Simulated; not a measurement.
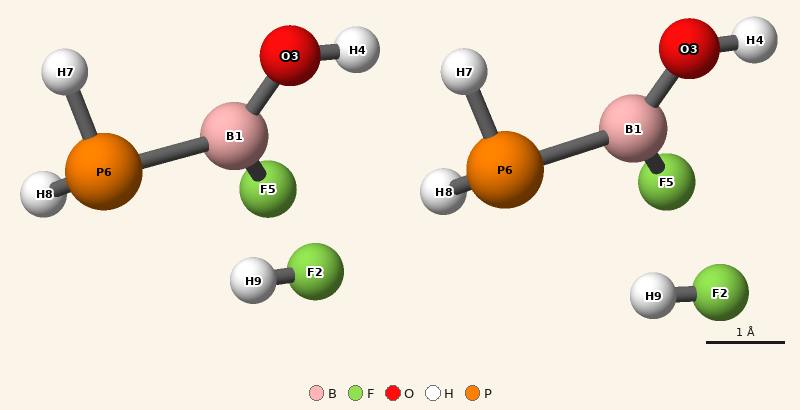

Two geometries of BPH4OF2, drawn at one scale. One is the start of a relaxation, the other its converged end. A ball-and-stick model, seen at a tilt.

Computed with an electronic-structure code, RHF/6-31G*. Set-up: no spin polarisation; force threshold 0.03 eV/Å; at most 50 steps.

> Which one is relaxed?

The right one is the relaxed one. The run was meant to prepare an end point of a later path (reaction) calculation, from a guessed geometry; whether the relaxed structure still is that end point isn't judged here. The largest move after the best rigid fit is that of F2, 0.38 Å. Largest moves by element: F 0.38 Å, H 0.24 Å, B 0.13 Å, O 0.12 Å, P 0.04 Å. Near-neighbour distances that change, for instance: B1–P6 1.925 → 1.943 Å. Over 9 accepted moves (11 points after the start) the energy falls by 1.35 kcal/mol. The largest force component goes from 0.43 to 0.017 eV/Å. The line search rejected the trial steps at points 7, 9 of the run, counted from 0. The forces were under the threshold at step 8 (counted from 0), but the run went on from there.

Limits of the set-up: the start holds two separate molecules, 2.5 Å apart at their closest, whose relative position is a soft coordinate and is computed without a dispersion correction; Hartree-Fock leaves out electron correlation.

Time and hardware: the run behind this (9 atoms in its input) took 25 s (wall time) on one thread of Arm Neoverse V2, with a peak memory of 0.15 GiB. The command was `dft run input.yaml --threads 1 --pin off --max-ram 2048MiB --backend cpu --events-out ev --progress --plain --runs-dir out`. The host was shared with other jobs. The program was a development build.
